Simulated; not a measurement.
# AlSiH$_{7}$O$_{2}$: nudged elastic band

- system: AlSiH$_{7}$O$_{2}$
- method: RKS revPBE/def2-SVP

One setting was made poor on purpose. It belongs to a series of runs on one base structure; here: band between the two ends. Figures and captions count atoms from 1; the log counts them from 0 in places.

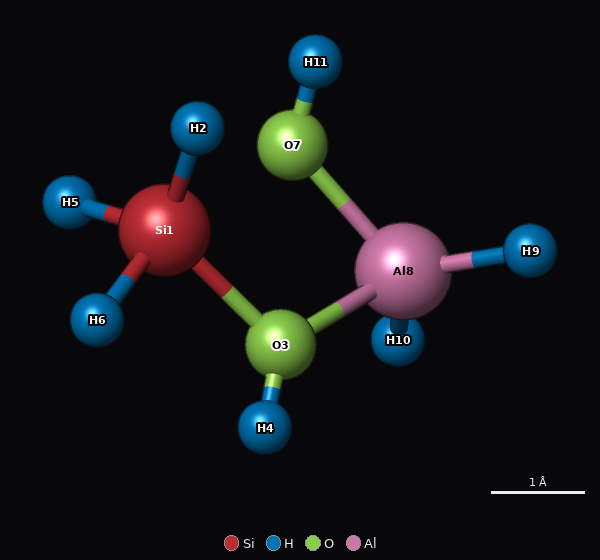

Fig. 1: The input geometry (ball-and-stick view, seen at a tilt; atoms are numbered from 1 in the order of the input). Sticks mark near contacts.

**Input**
```yaml
crystal:
  periodic: [false, false, false]
  atoms:
    - { symbol: Si, position_ang: [-0.021422, 0.065588, 0.113033] }
    - { symbol: H, position_ang: [-0.731357, -0.568197, 1.277422] }
    - { symbol: O, position_ang: [1.790461, -0.036608, 0.044239] }
    - { symbol: H, position_ang: [2.158232, -0.588276, -0.668922] }
    - { symbol: H, position_ang: [-0.676372, 1.252528, -0.525714] }
    - { symbol: H, position_ang: [-0.16324, -1.013012, -0.962407] }
    - { symbol: O, position_ang: [0.736709, 1.454383, 1.547643] }
    - { symbol: Al, position_ang: [2.540554, 1.155314, 1.37401] }
    - { symbol: H, position_ang: [3.175967, 0.322049, 2.59074] }
    - { symbol: H, position_ang: [3.355945, 2.302854, 0.611246] }
    - { symbol: H, position_ang: [0.266523, 1.450281, 2.39821] }
basis:
  gaussian: { orbitals: def2-SVP }
hamiltonian:
  xc: revpbe
neb:
  order_check: false
  images: 7
  f_tol: 0.05
  max_iterations: 60
  initial_path: linear
  final_atoms:
    - { symbol: Si, position_ang: [0.56051354, 0.08501486, -0.3051816] }
    - { symbol: H, position_ang: [-1.87395187, 1.20991201, 3.44067916] }
    - { symbol: O, position_ang: [2.26191151, 0.33047451, -0.76767366] }
    - { symbol: H, position_ang: [2.76601237, -0.31820646, -1.29313409] }
    - { symbol: H, position_ang: [-0.31421575, 0.90902288, -1.20080349] }
    - { symbol: H, position_ang: [0.25608962, -1.37883631, -0.46333823] }
    - { symbol: O, position_ang: [0.80706921, 0.6655326, 1.21155251] }
    - { symbol: Al, position_ang: [2.62224677, 0.93795119, 1.18996301] }
    - { symbol: H, position_ang: [3.5226159, -0.22872289, 1.82437339] }
    - { symbol: H, position_ang: [3.08827272, 2.46761029, 1.17797229] }
    - { symbol: H, position_ang: [-1.26456402, 1.11715132, 2.98509071] }
```

Hardware: 2 threads of Arm Neoverse V1, 24 GiB of memory available, shared host.

Run as:
```bash
dft run input.yaml --threads 2 --pin off --max-ram 3072MiB --backend cpu --events-out ev --progress --plain --runs-dir out
```

**Output**
```
Engine: dft, aarch64-unknown-linux-gnu
Functional definition: revPBE
  parameter kappa = 1.245
  parameter beta = 0.06672455060314922
  exchange = pbe_x(kappa = kappa, mu = beta*pi^2/3)
  correlation = pbe_c(beta = beta)
1081 factors; their error is unknown
mean field evaluation 1: about -18664.3667 eV, gradient 6.8e1 eV
mean field evaluation 2: about -18633.2830 eV, gradient 1.4e2 eV
mean field evaluation 4: about -18672.6271 eV, gradient 8.5e0 eV
mean field evaluation 8: about -18672.7606 eV, gradient 3.3e-1 eV
mean field evaluation 16: about -18672.7014 eV, gradient 4.3e-5 eV
mean field -18672.70137046 eV, -686.2091185529 hartree, gradient 4.3e-5 eV, S^2 0.000000; 0 other end points of the search recorded, 0 dependent functions left out
the calculation of the forces begins
reference -18672.70142532 eV, -686.2091205688 hartree; 25, 25 occupied and 74, 74 virtual orbitals, 1081 factors
1081 factors; their error is unknown
mean field evaluation 32: about -18672.8890 eV, gradient 1.0e-4 eV
mean field -18672.88904020 eV, -686.2160152886 hartree, gradient 2.2e-5 eV, S^2 0.000000; 0 other end points of the search recorded, 0 dependent functions left out
[... from here on the field's lines of each further geometry are left out, up to the last ...]
NEB iter   1: max|band force component| = 4.128e0 eV/Å  barrier→ = 4.6473 eV  barrier← = 4.8350 eV  Δτ_max = 0.2000 Å  (236 SCF iters)
NEB iter   2: max|band force component| = 3.055e0 eV/Å  barrier→ = 3.4502 eV  barrier← = 3.6379 eV  Δτ_max = 0.2000 Å  (207 SCF iters)
NEB iter   3: max|band force component| = 4.572e0 eV/Å  barrier→ = 2.4820 eV  barrier← = 2.6697 eV  Δτ_max = 0.0990 Å  (200 SCF iters)
NEB iter   4: max|band force component| = 1.475e0 eV/Å  barrier→ = 2.1517 eV  barrier← = 2.3393 eV  Δτ_max = 0.1818 Å  (195 SCF iters)
NEB iter   5: max|band force component| = 1.449e0 eV/Å  barrier→ = 1.8380 eV  barrier← = 2.0257 eV  Δτ_max = 0.2000 Å  (193 SCF iters)
NEB iter   6: max|band force component| = 1.216e0 eV/Å  barrier→ = 1.3435 eV  barrier← = 1.5311 eV  Δτ_max = 0.2000 Å  (191 SCF iters)
NEB iter   7: max|band force component| = 6.361e-1 eV/Å  barrier→ = 1.0136 eV  barrier← = 1.2013 eV  Δτ_max = 0.2000 Å  (193 SCF iters)
NEB iter   8: max|band force component| = 9.502e-1 eV/Å  barrier→ = 0.9006 eV  barrier← = 1.0882 eV  CI = image 3  Δτ_max = 0.2000 Å  (191 SCF iters)
NEB iter   9: max|band force component| = 2.649e0 eV/Å  barrier→ = 1.3304 eV  barrier← = 1.5181 eV  CI = image 3  Δτ_max = 0.0994 Å  (192 SCF iters)
NEB iter  10: max|band force component| = 1.238e0 eV/Å  barrier→ = 1.1600 eV  barrier← = 1.3477 eV  CI = image 3  Δτ_max = 0.1158 Å  (195 SCF iters)
NEB iter  11: max|band force component| = 3.867e-1 eV/Å  barrier→ = 1.0500 eV  barrier← = 1.2377 eV  CI = image 3  Δτ_max = 0.0998 Å  (183 SCF iters)
NEB iter  12: max|band force component| = 3.499e-1 eV/Å  barrier→ = 1.0503 eV  barrier← = 1.2379 eV  CI = image 3  Δτ_max = 0.0679 Å  (190 SCF iters)
NEB iter  13: max|band force component| = 2.137e-1 eV/Å  barrier→ = 1.0288 eV  barrier← = 1.2164 eV  CI = image 3  Δτ_max = 0.0569 Å  (186 SCF iters)
NEB iter  14: max|band force component| = 2.413e-1 eV/Å  barrier→ = 1.0221 eV  barrier← = 1.2097 eV  CI = image 3  Δτ_max = 0.0285 Å  (193 SCF iters)
NEB iter  15: max|band force component| = 1.269e-1 eV/Å  barrier→ = 1.0196 eV  barrier← = 1.2072 eV  CI = image 3  Δτ_max = 0.0570 Å  (197 SCF iters)
NEB iter  16: max|band force component| = 1.283e-1 eV/Å  barrier→ = 1.0190 eV  barrier← = 1.2067 eV  CI = image 3  Δτ_max = 0.0285 Å  (197 SCF iters)
the calculation of the forces begins
reference -18672.88581000 eV, -686.2158965808 hartree; 25, 25 occupied and 74, 74 virtual orbitals, 1081 factors
1081 factors; their error is unknown
mean field evaluation 1056: about -18671.7155 eV, gradient 3.3e0 eV
mean field -18671.68261042 eV, -686.1716798121 hartree, gradient 1.7e-5 eV, S^2 0.000000; 1 other end points of the search recorded, 0 dependent functions left out
the calculation of the forces begins
reference -18671.68266525 eV, -686.1716818270 hartree; 25, 25 occupied and 74, 74 virtual orbitals, 1081 factors
NEB iter  17: max|band force component| = 3.412e-2 eV/Å  barrier→ = 1.0188 eV  barrier← = 1.2064 eV  CI = image 3  Δτ_max = 0.0000 Å  (367 SCF iters)
```

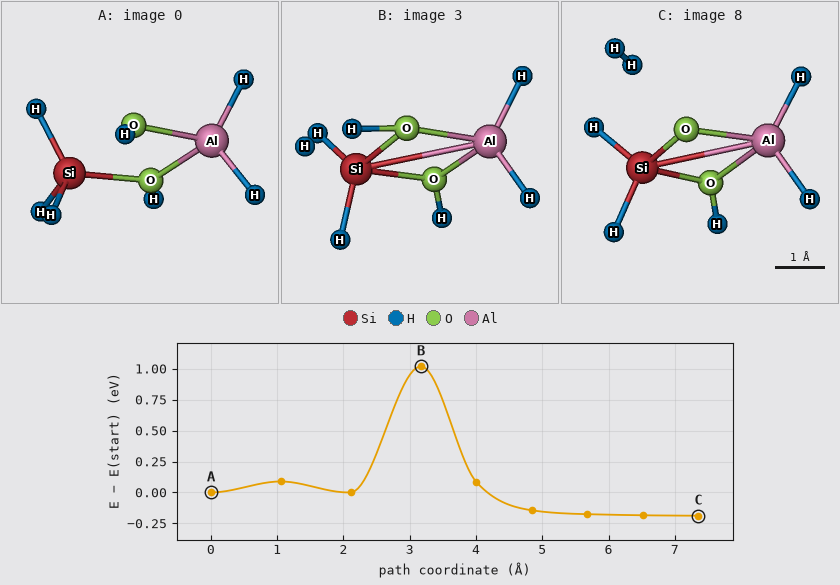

Fig. 2: Images of the last band (counted from 0; ball-and-stick, seen at a tilt) above the energy along the path; the line is a cubic interpolation that uses the forces. The highest image is number 3, 1.019 eV above the start and 1.206 eV above the end (the climbing image); the end lies 0.188 eV below the start. The path is 7.35 Å long. The band converged in 17 iterations.

```
Total energy: -18671.68266525 eV, -686.1716818270 hartree
Atom 0 at     0.133655     0.262331     0.281800 Å, force    -0.005625    -0.006399    -0.000868 eV/Å
Atom 1 at    -1.192025     0.353612     1.445249 Å, force     0.007800     0.005389    -0.009049 eV/Å
Atom 2 at     1.896873     0.412445    -0.368403 Å, force     0.007193    -0.009838     0.000812 eV/Å
Atom 3 at     2.252213    -0.246258    -0.989261 Å, force    -0.002976     0.004499    -0.001148 eV/Å
Atom 4 at    -0.568333     1.101733    -0.736354 Å, force    -0.006142     0.005685    -0.000401 eV/Å
Atom 5 at    -0.014543    -1.220648     0.127128 Å, force    -0.002838    -0.006134    -0.002556 eV/Å
Atom 6 at     0.840609     0.981947     1.706984 Å, force     0.012583    -0.005417     0.011175 eV/Å
Atom 7 at     2.672676     1.033495     1.286790 Å, force    -0.000033     0.002899    -0.008194 eV/Å
Atom 8 at     3.516988    -0.160022     1.946916 Å, force     0.000665     0.003994     0.003657 eV/Å
Atom 9 at     3.235329     2.522253     1.138511 Å, force    -0.002982     0.001151     0.002934 eV/Å
Atom 10 at    -0.341443     0.756016     1.960139 Å, force    -0.007645     0.004171     0.003639 eV/Å
Dipole moment:    -0.140418    -0.324317    -0.432279 e Å
this run last wrote the band of iteration 17 to [file]
```

**The last band as extended XYZ (Å, eV, eV/Å)**
```
11
Properties=species:S:1:pos:R:3:forces:R:3 image=0 energy=-18672.70137
Si   -0.0214    0.0656    0.1130    0.0022  -0.0045   0.0018
H    -0.7314   -0.5682    1.2774    0.0017   0.0016  -0.0017
O     1.7905   -0.0366    0.0442   -0.0009   0.0021   0.0031
H     2.1582   -0.5883   -0.6689   -0.0007   0.0015   0.0025
H    -0.6764    1.2525   -0.5257   -0.0021   0.0017  -0.0005
H    -0.1632   -1.0130   -0.9624   -0.0003   0.0006  -0.0010
O     0.7367    1.4544    1.5476   -0.0019  -0.0012  -0.0011
Al    2.5406    1.1553    1.3740    0.0021  -0.0033  -0.0050
H     3.1760    0.3220    2.5907    0.0018  -0.0017   0.0014
H     3.3559    2.3029    0.6112   -0.0004   0.0011   0.0003
H     0.2665    1.4503    2.3982   -0.0016   0.0021   0.0001
11
Properties=species:S:1:pos:R:3:forces:R:3 image=1 energy=-18672.61246
Si   -0.0451    0.1301    0.2103    0.0022  -0.0015  -0.0053
H    -1.1669   -0.1813    1.1984    0.0032  -0.0032  -0.0100
O     1.8551    0.1464   -0.1220    0.0009   0.0076  -0.0075
H     2.1915   -0.4664   -0.7957   -0.0052  -0.0083   0.0044
H    -0.5273    1.2084   -0.7133    0.0001   0.0002  -0.0024
H    -0.0654   -1.1927   -0.5484   -0.0072  -0.0046   0.0041
O     0.7612    1.1416    1.6270    0.0036   0.0078   0.0068
Al    2.6177    1.0964    1.3067   -0.0048   0.0027   0.0096
H     3.3790    0.1463    2.3519    0.0035  -0.0020  -0.0039
H     3.2099    2.5132    0.8575   -0.0029   0.0016   0.0023
H     0.2224    1.2549    2.4271    0.0067  -0.0003   0.0018
11
Properties=species:S:1:pos:R:3:forces:R:3 image=2 energy=-18672.70030
Si   -0.1277    0.1872    0.2763   -0.0104  -0.0139  -0.0124
H    -1.4284    0.1862    1.0824   -0.0138  -0.0099  -0.0131
O     1.8991    0.4080   -0.3390   -0.0026   0.0015  -0.0013
H     2.2466   -0.3197   -0.8810    0.0006  -0.0046   0.0070
H    -0.4652    1.0772   -0.8817    0.0028   0.0002  -0.0014
H     0.0555   -1.2770   -0.0145   -0.0004   0.0092  -0.0081
O     0.7786    0.9045    1.6744    0.0033  -0.0041   0.0077
Al    2.6575    1.0186    1.2189   -0.0045  -0.0014  -0.0029
H     3.4980   -0.0971    2.0114    0.0006   0.0016   0.0014
H     3.0887    2.5604    1.2123   -0.0053   0.0014   0.0018
H     0.2293    1.1486    2.4401    0.0297   0.0201   0.0213
11
Properties=species:S:1:pos:R:3:forces:R:3 image=3 energy=-18671.68261
Si    0.1337    0.2623    0.2818   -0.0056  -0.0064  -0.0009
H    -1.1920    0.3536    1.4452    0.0078   0.0054  -0.0090
O     1.8969    0.4124   -0.3684    0.0072  -0.0098   0.0008
H     2.2522   -0.2463   -0.9893   -0.0030   0.0045  -0.0011
H    -0.5683    1.1017   -0.7364   -0.0061   0.0057  -0.0004
H    -0.0145   -1.2206    0.1271   -0.0028  -0.0061  -0.0026
O     0.8406    0.9819    1.7070    0.0126  -0.0054   0.0112
Al    2.6727    1.0335    1.2868    0.0000   0.0029  -0.0082
H     3.5170   -0.1600    1.9469    0.0007   0.0040   0.0037
H     3.2353    2.5223    1.1385   -0.0030   0.0012   0.0029
H    -0.3414    0.7560    1.9601   -0.0076   0.0042   0.0036
11
Properties=species:S:1:pos:R:3:forces:R:3 image=4 energy=-18672.61731
Si    0.3731    0.3129    0.2522    0.1778   0.0196  -0.0359
H    -1.5148    0.3428    1.7150   -0.2483  -0.0089   0.1567
O     1.9863    0.3923   -0.5159    0.1187  -0.0054  -0.0954
H     2.3136   -0.3123   -1.1012    0.0519  -0.0528  -0.0695
H    -0.5673    1.1085   -0.6042    0.0285   0.0138   0.0762
H    -0.0015   -1.1457    0.2333    0.0143   0.0707   0.0491
O     0.9857    1.0027    1.6257    0.0867   0.0127  -0.0592
Al    2.7686    1.0660    1.2492    0.0597   0.0125  -0.0187
H     3.6265   -0.1532    1.8427    0.0634   0.0072  -0.0288
H     3.3465    2.5408    1.0475    0.0787   0.0154  -0.0245
H    -0.8847    0.6421    2.0552   -0.4313  -0.0849   0.0500
11
Properties=species:S:1:pos:R:3:forces:R:3 image=5 energy=-18672.84564
Si    0.4835    0.3173    0.1783    0.0101   0.0016  -0.0058
H    -1.9586    0.3577    2.0893   -0.0502  -0.0002   0.0305
O     2.0736    0.3828   -0.6271    0.0175  -0.0120  -0.0015
H     2.4045   -0.3577   -1.1683    0.0149  -0.0002  -0.0130
H    -0.4895    1.1475   -0.6016    0.0117   0.0052  -0.0042
H     0.0599   -1.1248    0.1961    0.0078   0.0015  -0.0073
O     1.0767    0.9757    1.5630    0.0090  -0.0022  -0.0161
Al    2.8635    1.0657    1.1687    0.0069   0.0068   0.0121
H     3.7633   -0.1492    1.7080    0.0118   0.0011  -0.0128
H     3.4469    2.5391    0.9561    0.0100   0.0006  -0.0108
H    -1.2917    0.6426    2.3369   -0.0496  -0.0022   0.0290
11
Properties=species:S:1:pos:R:3:forces:R:3 image=6 energy=-18672.87696
Si    0.5403    0.2889    0.0157    0.0073  -0.0121  -0.0133
H    -2.1928    0.5282    2.6596   -0.0038   0.0037   0.0081
O     2.1654    0.3736   -0.7076    0.0012   0.0056   0.0030
H     2.5317   -0.3339   -1.2700   -0.0061  -0.0004   0.0021
H    -0.3932    1.1510   -0.7791    0.0012  -0.0005  -0.0008
H     0.1039   -1.1490   -0.0240   -0.0008  -0.0013  -0.0071
O     1.0601    0.8993    1.4494    0.0061   0.0063   0.0054
Al    2.8648    1.0176    1.1445    0.0014  -0.0098  -0.0341
H     3.7597   -0.2040    1.6758   -0.0006   0.0075   0.0144
H     3.4450    2.4984    0.9761   -0.0019   0.0005   0.0156
H    -1.4529    0.7268    2.6591   -0.0040   0.0005   0.0066
11
Properties=species:S:1:pos:R:3:forces:R:3 image=7 energy=-18672.88575
Si    0.5511    0.2640   -0.1911   -0.0032  -0.0012   0.0011
H    -2.0843    0.7456    3.1571    0.0005   0.0020   0.0047
O     2.2399    0.3535   -0.7485    0.0041   0.0036   0.0022
H     2.6555   -0.3442   -1.2883    0.0005  -0.0003  -0.0003
H    -0.2966    1.1492   -1.0539    0.0013  -0.0013  -0.0020
H     0.1135   -1.1696   -0.3059    0.0010  -0.0011  -0.0033
O     0.9296    0.8412    1.2995   -0.0014  -0.0027  -0.0040
Al    2.7571    0.9583    1.1739   -0.0016   0.0009   0.0051
H     3.5915   -0.2718    1.7782   -0.0005  -0.0011  -0.0026
H     3.3505    2.4414    1.1010   -0.0014  -0.0002  -0.0011
H    -1.3757    0.8292    2.8775    0.0006   0.0016   0.0001
11
Properties=species:S:1:pos:R:3:forces:R:3 image=8 energy=-18672.88904
Si    0.5658    0.1464   -0.3326   -0.0159  -0.0005   0.0076
H    -1.8969    1.1372    3.4326   -0.0017   0.0012   0.0018
O     2.2778    0.3795   -0.7611    0.0207   0.0004   0.0064
H     2.7762   -0.2530   -1.3112   -0.0029   0.0002  -0.0011
H    -0.2803    1.0304   -1.1980   -0.0003  -0.0003  -0.0016
H     0.2349   -1.3016   -0.5659    0.0021   0.0013  -0.0011
O     0.8030    0.6475    1.2136   -0.0042  -0.0056  -0.0067
Al    2.6233    0.8838    1.2282   -0.0033   0.0103   0.0163
H     3.4920   -0.3302    1.8163    0.0017  -0.0035  -0.0111
H     3.1194    2.4025    1.2968    0.0023  -0.0026  -0.0082
H    -1.2833    1.0544    2.9807    0.0015  -0.0008  -0.0022
```

**Summary**

```json
{"quantity": "outcome", "value": "converged"}
{"quantity": "highest image above the start", "value": "1.019 eV"}
{"quantity": "highest image above the end", "value": "1.206 eV"}
{"quantity": "wall time", "value": "3.6 min (CPU time 7.1 min)"}
{"quantity": "peak memory", "value": "0.13 GiB"}
```

A deliberately poor setting: straight start. Whether the highest image is a saddle point, and of what order, was not checked.
